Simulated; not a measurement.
**GaNCl (doublet): inputs that go wrong at a displaced geometry (v1)**

2 inputs are run for GaNCl (doublet) as typed; the log has to tell whether the result can be used and what must change.

Method: the settings change from run to run; program: unnamed code, Gaussian basis.

34 further runs of the same task are left out: 10 for a known fault of the program, 14 that didn't finish, 10 set aside as unsound or not needed. Runs told in other sessions of the task aren't counted.

### 1 The geometry

The geometry is a PBE0/def2-TZVP stationary point (not a proven minimum) with its atoms shifted at random (size 0.040 Å). No spin-orbit coupling is included. The filled d shell of Ga may be among the frozen orbitals whatever the setting's name suggests.

3 atoms, charge 0, spin multiplicity 2.

Atoms are counted from 1 here; the program's logs count them from 0.

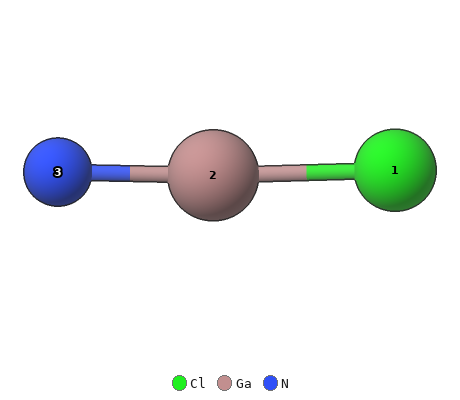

The geometry (chlorine green, gallium pink, nitrogen blue); atoms are numbered from 1 in the order of the file.

### 2 Input 1

The input, in.yaml:

```yaml
crystal:
  periodic: [false, false, false]
  atoms:
    - {symbol: Cl, position_ang: [-0.015433, -0.009008, 2.009040]}
    - {symbol: Ga, position_ang: [-0.016266, -0.025151, -0.103813]}
    - {symbol: N, position_ang: [0.031698, 0.034159, -1.905227]}
basis:
  gaussian: {orbitals: STO-3G, fitting: {mean_field: def2-universal-jkfit}}
magnetization: {spin_polarized: false, initial_magnetization: 1}
correlation: {method: sc_nevpt2, electrons: outside_noble_gas, active_space: {window: {electrons: 3, orbitals: 3}, states: [{multiplicity: 2, weights: [0]}]}}
```

Started as:

```bash
> dft run in.yaml --threads 1 --pin off --events-out ev --progress --plain --max-ram 2393MiB
```

The log of the run:

```text
Error: set 0 asks for 1 states and needs as many positive weights; it has [0.0]
```

Run time: 0.03 s. Hardware: 1 thread of Arm Neoverse V1, shared host.

What is wrong: The run was refused. The list of states asked for (weights, spin or count) can't be met. Fix: mend what the message names.

### 3 Input 2

The input, in.yaml:

```yaml
crystal:
  periodic: [false, false, false]
  atoms:
    - {symbol: Cl, position_ang: [-0.015433, -0.009008, 2.009040]}
    - {symbol: Ga, position_ang: [-0.016266, -0.025151, -0.103813]}
    - {symbol: N, position_ang: [0.031698, 0.034159, -1.905227]}
basis:
  gaussian: {orbitals: cc-pVDZ}
magnetization: {spin_polarized: false, initial_magnetization: 1}
correlation: {active_space: {window: {electrons: 3, orbitals: 3}, states: [{multiplicity: 2, weights: []}]}}
scf: {lower_state_search: off}
```

Same command.

The log of the run:

```text
Error: set 0 has no weights, but each of its states needs one positive weight
```

Wall time 0.03 s (1 thread of Arm Neoverse V1, shared host).

What is wrong: The run was refused. The list of states asked for (weights, spin or count) can't be met. Fix: mend what the message names.

### 4 How the runs ended

```
input                level    ended                                                               cause    time
    1   NEVPT2(3,3)/STO-3G  refused  the list of states asked for (weights, spin or count) can't be met  0.03 s
    2  CASSCF(3,3)/cc-pVDZ  refused  the list of states asked for (weights, spin or count) can't be met  0.03 s
```

2 refused.
